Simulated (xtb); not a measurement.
# Calculation of the molecule and its ions of C$_{5}$H$_{15}$GeNO$_{2}$

System: C$_{5}$H$_{15}$GeNO$_{2}$, SMILES C[O][GeH]([NH]C(C)C)[O]C.
Method: GFN2-xTB (xtb 6.7.1 later snapshot).

The geometry was optimised with GFN2-xTB.

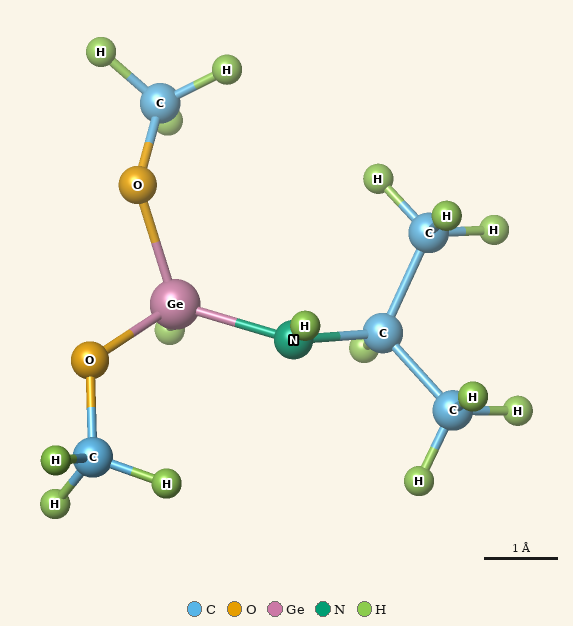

Figure 1. The input geometry (ball-and-stick view, seen at a tilt). Sticks mark near contacts.

The input (coord):
```
$coord
      0.449735920400      1.069981829024     -6.483952689771  c
     -1.609782096524      1.287942840239     -4.797504404371  o
     -1.403877537984      1.583325930779     -1.531982071973  ge
      0.956730542376     -0.657794766721     -0.444123433810  n
      2.246978848486     -0.561815576851      1.976653526359  c
      0.720571468581     -1.805104188765      4.092069642048  c
      4.843141290281     -1.799510599436      1.721257040615  c
     -4.586705455169      0.953366829874     -0.836600652633  o
     -5.887120487830      1.497437878415      1.421300812854  c
     -0.201671572020     -0.021429494253     -8.107397506176  h
      2.060576263553      0.109963163192     -5.621935220762  h
      1.053994746010      2.936237555182     -7.127045387242  h
     -0.647363478513      4.181226920608     -0.580996297016  h
      0.638916402736     -2.469815353102     -0.975401036487  h
      2.500580094411      1.443939731827      2.427995713964  h
     -1.110327481785     -0.883465860524      4.269836178592  h
      1.713584752549     -1.653113516561      5.884229206860  h
      0.414568117220     -3.795420435005      3.673003976651  h
      5.897929721263     -0.911811752393      0.199025955446  h
      4.637520190660     -3.800466003757      1.294897032377  h
      5.905507523023     -1.604528657897      3.468119870219  h
     -7.876586357314      1.747788795405      0.938362404444  h
     -5.198957822287      3.221000384902      2.329144140385  h
     -5.716610499605     -0.068313599405      2.760719792727  h
$end
```

File input.inp:
```
$chrg 0
$spin 0
$end
```

Machine: 1 thread of Arm Neoverse V1, 24 GiB of memory available, shared host.

Run as:
```bash
xtb coord --acc 0.001 -I input.inp --gfn 2 --vipea > run.log
```

Output:
```
* xtb version 6.7.1
   ID    Z sym.   atoms
    1    6 c      1, 5-7, 9
    2    8 o      2, 8
    3   32 ge     3
    4    7 n      4
    5    1 h      10-24

           -------------------------------------------------
          |                Calculation Setup                |
           -------------------------------------------------

          program call               : xtb coord --acc 0.001 -I input.inp --gfn 2 --vipea
          coordinate file            : coord
          omp threads                :                     1

           -------------------------------------------------
          |                 G F N 2 - x T B                 |
           -------------------------------------------------

      * Hamiltonian:
        H0-scaling (s, p, d)           1.850000    2.230000    2.230000
        zeta-weighting                 0.500000
      * Dispersion:
        s8                             2.700000
        a1                             0.520000
        a2                             5.000000
        s9                             5.000000
      * Repulsion:
        kExp                           1.500000    1.000000
        rExp                           1.000000
      * Coulomb:
        alpha                          2.000000
        third order                    shell-resolved
        anisotropic                    true
        a3                             3.000000
        a5                             4.000000
        cn-shift                       1.200000
        cn-exp                         4.000000
        max-rad                        5.000000

          ...................................................
          :                      SETUP                      :
          :.................................................:
          :  # basis functions                  57          :
          :  # atomic orbitals                  56          :
          :  # shells                           34          :
          :  # electrons                        56          :
          :  max. iterations                   250          :
          :  Hamiltonian                  GFN2-xTB          :
          :  restarted?                      false          :
          :  GBSA solvation                  false          :
          :  PC potential                    false          :
          :  electronic temp.          300.0000000     K    :
          :  accuracy                    0.0010000          :
          :  -> integral cutoff          0.5500000E+02      :
          :  -> integral neglect         0.1000000E-10      :
          :  -> SCF convergence          0.1000000E-08 Eh   :
          :  -> wf. convergence          0.1000000E-06 e    :
          :  Broyden damping             0.4000000          :
          :  net charge                          0          :
          :  unpaired electrons                  0          :
          ...................................................

 iter      E             dE          RMSdq      gap      omega  full diag
   1    -31.0372133 -0.310372E+02  0.555E+00    5.22       0.0  T
   2    -30.9511744  0.860389E-01  0.795E+00    8.77       1.0  T
   3    -31.5756799 -0.624505E+00  0.465E+00    7.49       1.0  T
   4    -31.6577200 -0.820401E-01  0.133E+00    6.70       1.0  T
   5    -31.6766009 -0.188809E-01  0.480E-01    6.47       1.0  T
   6    -31.6781516 -0.155069E-02  0.214E-01    6.55       1.0  T
   7    -31.6783735 -0.221934E-03  0.815E-02    6.58       1.0  T
   8    -31.6784211 -0.475342E-04  0.141E-02    6.60       1.4  T
   9    -31.6784220 -0.905549E-06  0.733E-03    6.59       2.8  T
  10    -31.6784221 -0.139569E-06  0.260E-03    6.59       7.8  T
  11    -31.6784222 -0.600572E-07  0.123E-03    6.59      16.6  T
  12    -31.6784222 -0.785942E-08  0.313E-04    6.59      65.2  T
  13    -31.6784222 -0.142375E-09  0.123E-04    6.59     165.9  T
  14    -31.6784222 -0.105871E-11  0.300E-05    6.59     681.5  T
  15    -31.6784222 -0.138556E-11  0.195E-05    6.59    1048.4  T
  16    -31.6784222 -0.357403E-11  0.102E-06    6.59   20095.1  T
  17    -31.6784222 -0.319744E-13  0.236E-07    6.59   86414.4  T
  18    -31.6784222 -0.142109E-13  0.148E-07    6.59  100000.0  T

   *** convergence criteria satisfied after 18 iterations ***

         #    Occupation            Energy/Eh            Energy/eV
      -------------------------------------------------------------
         1        2.0000           -0.6927330             -18.8502
       ...           ...                  ...                  ...
        22        2.0000           -0.4503737             -12.2553
        23        2.0000           -0.4377201             -11.9110
        24        2.0000           -0.4327843             -11.7767
        25        2.0000           -0.4205023             -11.4424
        26        2.0000           -0.4156482             -11.3104
        27        2.0000           -0.4118821             -11.2079
        28        2.0000           -0.3699454             -10.0667 (HOMO)
        29                         -0.1276907              -3.4746 (LUMO)
        30                         -0.0784640              -2.1351
        31                         -0.0590366              -1.6065
        32                         -0.0237915              -0.6474
        33                          0.0388908               1.0583
       ...                                ...                  ...
        56                          1.1345994              30.8740
      -------------------------------------------------------------
                  HL-Gap            0.2422547 Eh            6.5921 eV
             Fermi-level           -0.2488180 Eh           -6.7707 eV

 SCC (total)                   0 d,  0 h,  0 min,  0.019 sec
 SCC setup                      ...        0 min,  0.000 sec (  0.595%)
 Dispersion                     ...        0 min,  0.000 sec (  0.625%)
 classical contributions        ...        0 min,  0.000 sec (  0.133%)
 integral evaluation            ...        0 min,  0.002 sec ( 10.847%)
 iterations                     ...        0 min,  0.012 sec ( 60.884%)
 molecular gradient             ...        0 min,  0.005 sec ( 26.321%)
 printout                       ...        0 min,  0.000 sec (  0.504%)

         :::::::::::::::::::::::::::::::::::::::::::::::::::::
         ::                     SUMMARY                     ::
         :::::::::::::::::::::::::::::::::::::::::::::::::::::
         :: total energy             -31.367589837506 Eh    ::
         :: gradient norm              0.000031325644 Eh/a0 ::
         :: HOMO-LUMO gap              6.592085132017 eV    ::
         ::.................................................::
         :: SCC energy               -31.678312378573 Eh    ::
         :: -> isotropic ES            0.044035139581 Eh    ::
         :: -> anisotropic ES          0.005230350140 Eh    ::
         :: -> anisotropic XC          0.011812230387 Eh    ::
         :: -> dispersion             -0.016473880647 Eh    ::
         :: repulsion energy           0.310722541068 Eh    ::
         :: add. restraining           0.000000000000 Eh    ::
         :: total charge              -0.000000000000 e     ::
         :::::::::::::::::::::::::::::::::::::::::::::::::::::

           -------------------------------------------------
          |        vertical delta SCC IP calculation        |
           -------------------------------------------------

 iter      E             dE          RMSdq      gap      omega  full diag
   1    -31.1102988 -0.311103E+02  0.193E+00    6.59       0.0  T
   2    -31.0601982  0.501007E-01  0.311E+00    6.85       1.0  T
   3    -31.1372658 -0.770676E-01  0.157E+00    7.15       1.0  T
   4    -31.0967389  0.405269E-01  0.212E+00    6.94       1.0  T
   5    -31.1730019 -0.762630E-01  0.118E+00    6.95       1.0  T
   6    -31.1787469 -0.574506E-02  0.111E+00    7.00       1.0  T
   7    -31.1806704 -0.192350E-02  0.871E-01    7.03       1.0  T
   8    -31.1886205 -0.795008E-02  0.560E-01    7.16       1.0  T
   9    -31.1929933 -0.437280E-02  0.428E-01    7.11       1.0  T
  10    -31.1968218 -0.382843E-02  0.238E-01    7.15       1.0  T
  11    -31.1983588 -0.153705E-02  0.503E-02    7.19       1.0  T
  12    -31.1983968 -0.379941E-04  0.242E-02    7.19       1.0  T
  13    -31.1984043 -0.745282E-05  0.153E-02    7.19       1.3  T
  14    -31.1984081 -0.388369E-05  0.608E-03    7.19       3.4  T
  15    -31.1984091 -0.100171E-05  0.212E-03    7.19       9.6  T
  16    -31.1984092 -0.438178E-07  0.148E-03    7.19      13.8  T
  17    -31.1984093 -0.644244E-07  0.436E-04    7.19      46.8  T
  18    -31.1984093 -0.283693E-08  0.312E-04    7.19      65.5  T
  19    -31.1984093 -0.294549E-08  0.806E-05    7.19     253.1  T
  20    -31.1984093 -0.177156E-09  0.266E-05    7.19     766.5  T
  21    -31.1984093 -0.108926E-10  0.142E-05    7.19    1436.4  T
  22    -31.1984093 -0.473221E-11  0.715E-06    7.19    2856.7  T
  23    -31.1984093 -0.116529E-11  0.292E-06    7.19    6983.0  T
  24    -31.1984093 -0.163425E-12  0.161E-06    7.19   12703.7  T
  25    -31.1984093 -0.461853E-13  0.883E-08    7.19  100000.0  T
  26    -31.1984093 -0.355271E-14  0.818E-08    7.19  100000.0  T
     SCC iter.                  ...        0 min,  0.016 sec
     gradient                   ...        0 min,  0.005 sec
------------------------------------------------------------------------
empirical IP shift (eV):    4.8455
delta SCC IP (eV):    8.2163
------------------------------------------------------------------------
           -------------------------------------------------
          |        vertical delta SCC EA calculation        |
           -------------------------------------------------

 iter      E             dE          RMSdq      gap      omega  full diag
   1    -31.6125634 -0.316126E+02  0.206E+00    1.37       0.0  T
   2    -31.6844105 -0.718471E-01  0.277E+00    1.80       1.0  T
   3    -31.6987868 -0.143763E-01  0.226E+00    1.68       1.0  T
   4    -31.6782783  0.205085E-01  0.219E+00    1.82       1.0  T
   5    -31.7012444 -0.229661E-01  0.999E-01    1.66       1.0  T
   6    -31.7059093 -0.466486E-02  0.336E-01    1.58       1.0  T
   7    -31.7064845 -0.575188E-03  0.104E-01    1.55       1.0  T
   8    -31.7065466 -0.621749E-04  0.975E-03    1.54       2.1  T
   9    -31.7065469 -0.283107E-06  0.524E-03    1.54       3.9  T
  10    -31.7065470 -0.540927E-07  0.920E-04    1.54      22.2  T
  11    -31.7065470 -0.203670E-08  0.492E-04    1.54      41.5  T
  12    -31.7065470 -0.129404E-09  0.105E-04    1.54     195.0  T
  13    -31.7065470 -0.864908E-10  0.359E-05    1.54     568.9  T
  14    -31.7065470 -0.125411E-11  0.103E-05    1.54    1989.6  T
  15    -31.7065470 -0.319744E-12  0.364E-06    1.54    5609.1  T
  16    -31.7065470  0.603961E-13  0.124E-06    1.54   16520.2  T
  17    -31.7065470 -0.568434E-13  0.332E-07    1.54   61439.6  T
  18    -31.7065470 -0.142109E-13  0.141E-07    1.54  100000.0  T
     SCC iter.                  ...        0 min,  0.011 sec
     gradient                   ...        0 min,  0.005 sec
------------------------------------------------------------------------
empirical EA shift (eV):    4.8455
delta SCC EA (eV):   -4.0802
------------------------------------------------------------------------
           -------------------------------------------------
          |                Property Printout                |
           -------------------------------------------------

    * Orbital Energies and Occupations

         #    Occupation            Energy/Eh            Energy/eV
      -------------------------------------------------------------
         1        2.0000           -0.4920331             -13.3889
       ...           ...                  ...                  ...
        17        2.0000           -0.3424895              -9.3196
        18        2.0000           -0.3314546              -9.0193
        19        2.0000           -0.3263267              -8.8798
        20        2.0000           -0.3164816              -8.6119
        21        2.0000           -0.3104965              -8.4490
        22        2.0000           -0.2929795              -7.9724
        23        2.0000           -0.2595717              -7.0633
        24        2.0000           -0.2477022              -6.7403
        25        2.0000           -0.2329355              -6.3385
        26        2.0000           -0.2251537              -6.1267
        27        2.0000           -0.2223560              -6.0506
        28        2.0000           -0.1753995              -4.7729
        29        1.0000            0.0707249               1.9245 (HOMO)
        30                          0.1271927               3.4611 (LUMO)
        31                          0.1422900               3.8719
        32                          0.1791864               4.8759
        33                          0.2165851               5.8936
        34                          0.2354562               6.4071
        35                          0.2429631               6.6114
        36                          0.2709731               7.3736
        37                          0.2787798               7.5860
        38                          0.2900887               7.8937
        39                          0.2919247               7.9437
        40                          0.2943575               8.0099
       ...                                ...                  ...
        56                          1.3443272              36.5810
      -------------------------------------------------------------
                  HL-Gap            0.0564678 Eh            1.5366 eV
             Fermi-level            0.0233107 Eh            0.6343 eV

     #   Z          covCN         q      C6AA      α(0)
     1   6          3.678     0.062    19.745     6.366
     2   8          1.631    -0.454    21.939     6.322
     3  32          3.448     0.376   168.187    23.498
     4   7          2.606    -0.414    30.785     8.240
     5   6          3.802     0.061    19.553     6.295
     6   6          3.754    -0.097    22.409     6.750
     7   6          3.756    -0.099    22.446     6.755
     8   8          1.630    -0.467    22.210     6.361
     9   6          3.665     0.067    19.703     6.366
    10   1          0.924    -0.003     3.105     2.756
    11   1          0.924    -0.003     3.110     2.758
    12   1          0.924    -0.012     3.271     2.828
    13   1          0.934    -0.184     9.701     4.870
    14   1          0.861     0.111     1.695     2.039
    15   1          0.924     0.004     2.984     2.702
    16   1          0.925     0.027     2.627     2.535
    17   1          0.925     0.000     3.054     2.733
    18   1          0.925     0.017     2.785     2.610
    19   1          0.925     0.024     2.672     2.556
    20   1          0.925     0.016     2.794     2.614
    21   1          0.925     0.001     3.032     2.723
    22   1          0.924    -0.006     3.165     2.782
    23   1          0.924    -0.015     3.334     2.855
    24   1          0.924    -0.014     3.309     2.845

 Mol. C6AA /au·bohr⁶  :       5975.682030
 Mol. C8AA /au·bohr⁸  :     165264.082567
 Mol. α(0) /au        :        119.160738

Wiberg/Mayer (AO) data.
largest (>0.10) Wiberg bond orders for each atom

 ---------------------------------------------------------------------------
     #   Z sym  total        # sym  WBO       # sym  WBO       # sym  WBO
 ---------------------------------------------------------------------------
     1   6      3.981 --    12      0.987    11      0.986    10      0.983
                             2      0.982
     2   8      2.108 --     1      0.982     3      0.954
     3  32      3.555 --     2      0.954     8      0.904     4      0.873
                            13      0.788
     4   7      3.076 --     5      1.012    14      0.948     3      0.873
     5   6      3.991 --     4      1.012     6      0.995     7      0.990
                            15      0.973
     6   6      3.997 --     5      0.995    18      0.988    16      0.987
                            17      0.986
     7   6      3.994 --     5      0.990    19      0.989    20      0.988
                            21      0.984
     8   8      2.079 --     9      0.983     3      0.904
     9   6      3.983 --    23      0.987    24      0.984     8      0.983
                            22      0.981
    10   1      1.000 --     1      0.983
    11   1      1.000 --     1      0.986
    12   1      1.000 --     1      0.987
    13   1      0.948 --     3      0.788
    14   1      0.988 --     4      0.948
    15   1      1.000 --     5      0.973
    16   1      0.999 --     6      0.987
    17   1      0.999 --     6      0.986
    18   1      1.000 --     6      0.988
    19   1      0.999 --     7      0.989
    20   1      1.000 --     7      0.988
    21   1      0.998 --     7      0.984
    22   1      0.999 --     9      0.981
    23   1      1.000 --     9      0.987
    24   1      1.000 --     9      0.984
 ---------------------------------------------------------------------------

Topologies differ in total number of bonds
Writing topology from bond orders to xtbtopo.mol

molecular dipole:
                 x           y           z       tot (Debye)
 q only:        1.758      -0.982       1.683
   full:        1.973      -1.113       1.980       7.647
molecular quadrupole (traceless):
                xx          xy          yy          xz          yz          zz
 q only:       -4.244       4.446       6.628      -8.094       4.863      -2.384
  q+dip:       -6.160       4.965      10.102      -7.904       5.067      -3.943
   full:       -5.566       3.955       7.511      -9.811       4.747      -1.945

           -------------------------------------------------
          | TOTAL ENERGY              -31.395714625310 Eh   |
          | GRADIENT NORM               0.170740048526 Eh/α |
          | HOMO-LUMO GAP               1.536566989565 eV   |
           -------------------------------------------------

------------------------------------------------------------------------
------------------------------------------------------------------------
 total:
 *  cpu-time:     0 d,  0 h,  0 min,  0.070 sec
 * ratio c/w:     1.000 speedup
 SCF:
 *  cpu-time:     0 d,  0 h,  0 min,  0.061 sec
 * ratio c/w:     1.000 speedup
```

Summary:

- outcome: converged
- electrons treated: 56
- total energy: −31.367590 hartree
- dispersion energy: −0.016474 hartree
- basis functions: 57
- peak memory: 0.073 GiB
